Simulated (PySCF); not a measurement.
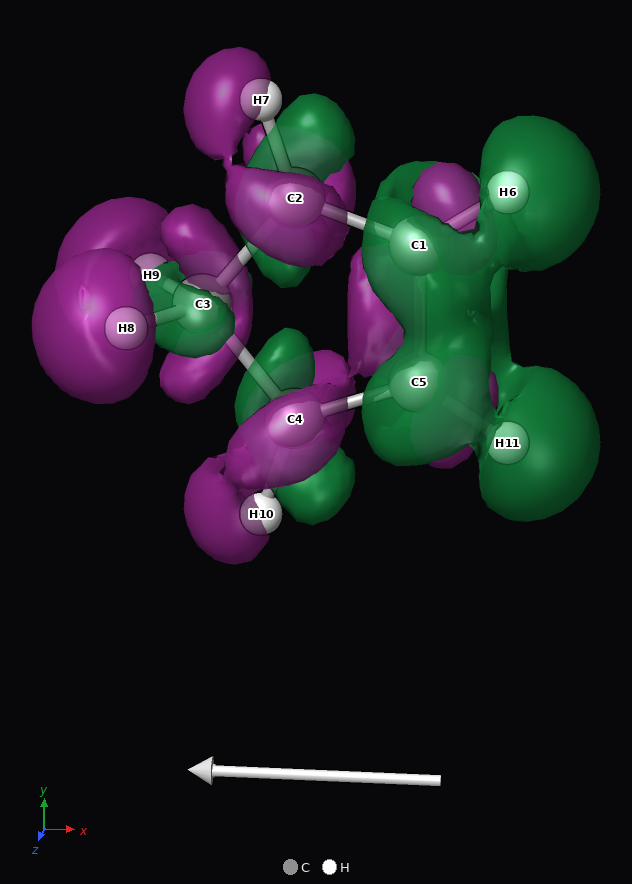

Figure 1: C5H6, SMILES `C1=CCC=C1`. Change of the electron density in a uniform field of 0.26 V/Å along −x (arrow), surfaces at ±0.002 e/Å³ (green: gain, purple: loss).

PySCF calculation, PBE/def2-SVPD, gas phase; geometry: GFN2-xTB. No frequency check shows the geometry to be a minimum.

Cartesian coordinates (Å):

```
C1       0.9851    0.7241    0.0001
C2      -0.2790    1.1654   -0.0003
C3      -1.2123   -0.0001    0.0004
C4      -0.2788   -1.1654   -0.0001
C5       0.9853   -0.7239    0.0000
H6       1.8783    1.3232    0.0006
H7      -0.6171    2.1854   -0.0006
H8      -1.8622   -0.0001    0.8779
H9      -1.8623   -0.0001   -0.8776
H10     -0.6168   -2.1854   -0.0005
H11      1.8785   -1.3229   -0.0002
```

### How large is the response?

The induced dipole is 0.84 D (along the field); α along this axis, from the fields in both directions, is 66 bohr³ (9.8 Å³).

### Which atoms gain and lose the most charge?

Electrons gather most on H6 and H11 alike (Hirshfeld charge changes by −0.012 e) and leave H8 and H9 alike most (+0.010 e); 0.072 electrons are displaced in all.

Run time: the PySCF run behind this (11 atoms in its input) took 26 s of wall time on one thread of Intel Xeon 6975P-C (Granite Rapids). The host was shared, so the time is rough.
